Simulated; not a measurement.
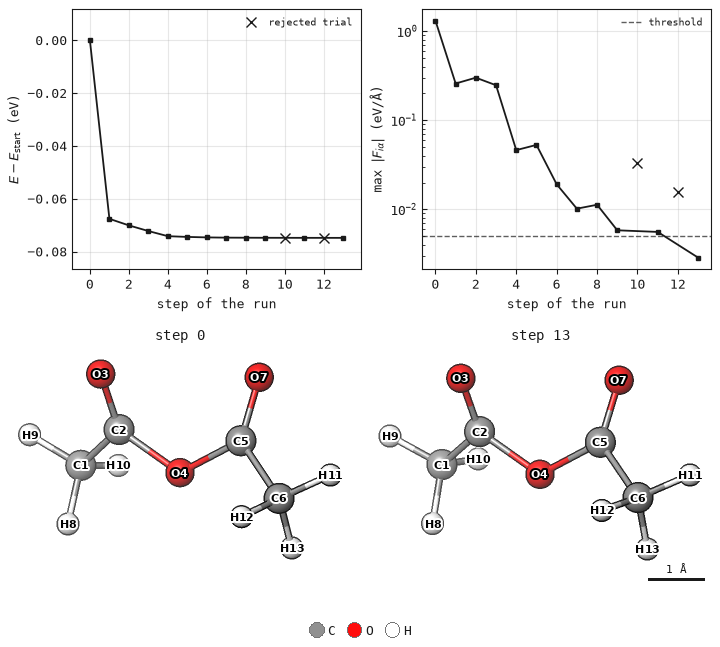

First and last geometry of a relaxation of C₄H₆O₃, with the history of the run. A ball-and-stick model, seen from a free direction.

The start comes from PBE-D4/def2-SVP.

These are results of an electronic-structure code, RKS PBE0-D4/def2-TZVP, not measurements. (force threshold 0.005 eV/Å; at most 150 steps)

What do the curves and the structures tell?

It converged. The largest move after the best rigid fit is that of H10, 0.12 Å. By element the largest moves are H 0.12 Å, O 0.09 Å, C 0.04 Å. Some distances before and after: C2–O4 1.402 → 1.383 Å, C1–H9 1.104 → 1.087 Å, C1–H10 1.109 → 1.093 Å, C2–O3 1.203 → 1.188 Å. Over 11 accepted moves (13 points after the start) the energy falls by 0.075 eV. Largest force component: 1.3 eV/Å at the start, 0.0029 eV/Å at the end. The line search rejected the trial steps at points 10, 12 of the run, counted from 0. The run took about 60 s of wall time on a shared GPU.

| step | E − E(0), eV | largest force component, eV/Å | note |
| --- | --- | --- | --- |
| 0 | 0.0000 | 1.3156 |  |
| 1 | -0.0676 | 0.2586 |  |
| 2 | -0.0701 | 0.3008 |  |
| 3 | -0.0722 | 0.2473 |  |
| 4 | -0.0741 | 0.0462 |  |
| 5 | -0.0744 | 0.0529 |  |
| 6 | -0.0746 | 0.0191 |  |
| 7 | -0.0747 | 0.0102 |  |
| 8 | -0.0747 | 0.0113 |  |
| 9 | -0.0747 | 0.0058 |  |
| 10 | -0.0747 | 0.0334 | rejected |
| 11 | -0.0748 | 0.0056 |  |
| 12 | -0.0748 | 0.0157 | rejected |
| 13 | -0.0748 | 0.0029 |  |

Hardware used: one NVIDIA H100 GPU, with 2 threads of AMD EPYC 7R13. The host and GPU were shared, and the program was a development build.
